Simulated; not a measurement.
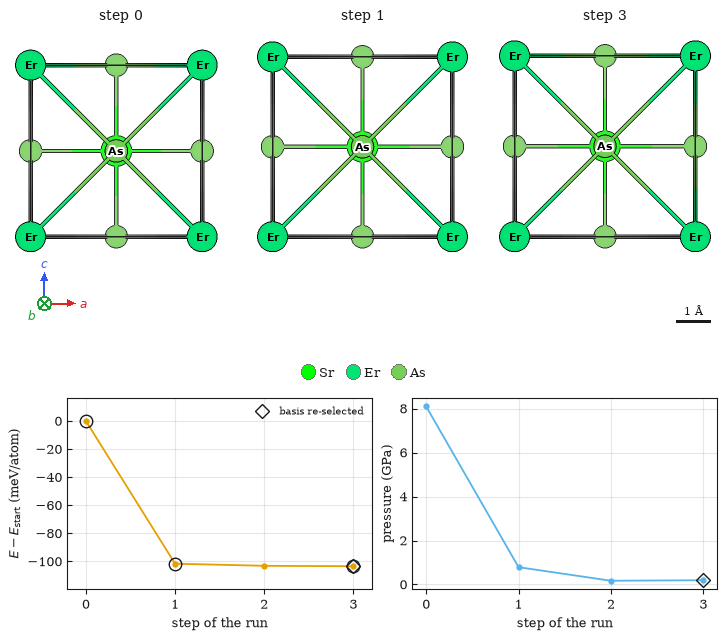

Frames of a relaxation of crystalline SrErAs$_{3}$ (a generated structure, set up in Pm-3m) (coarse preliminary run), marked on the history of the run. The picture is a ball-and-stick view of the cell of the calculation, seen along the b axis.

These are results of DFT PBE, scalar-relativistic, plane waves, PAW; 4f electrons in the core of a trivalent norm-conserving potential, not measurements. Set-up: plane-wave cutoff 770 eV; k-point mesh 4 × 4 × 4; occupations gaussian; smearing width 0.1 eV; no spin polarisation; cell and atoms relaxed; force threshold 0.04 eV/Å; at most 70 steps.

Describe the path.

No atom moves by more than 0.005 Å relative to the cell. Cell: a = b = c 5.112 → 5.389 Å (+5.4 %). Volume +17.1 %. Among the contacts that change: As–Er 3.615 → 3.810 Å, As–Sr 2.556 → 2.694 Å. The space group stays Pm-3m (No. 221). Over 2 accepted moves (3 points after the start) the energy falls by 103 meV per atom. All forces vanish by symmetry, so only the cell relaxes. Pressure: 8.10 GPa at the start and 0.19 GPa at the end. At 1 point the geometry stayed and the basis and grid were re-selected for the new cell (energy shift of 0.3 meV per atom at most each time). The run took 36 s on 1 thread of Arm Neoverse V1, on a shared host, peak memory 0.52 GiB. Energy changes below include the shifts from bases selected anew. From step 0 to 1: volume +15.2 %, energy −102 meV per atom. From step 1 to 3: volume +1.7 %, energy −1.8 meV per atom.

| step | E − E(0), meV/atom | pressure, GPa | volume, Å³/atom | note |
| --- | --- | --- | --- | --- |
| 0 | 0.00 | 8.10 | 26.724 |  |
| 1 | -101.60 | 0.79 | 30.787 |  |
| 2 | -103.11 | 0.17 | 31.298 |  |
| 3 | -103.41 | 0.19 | 31.298 | same geometry, new basis |
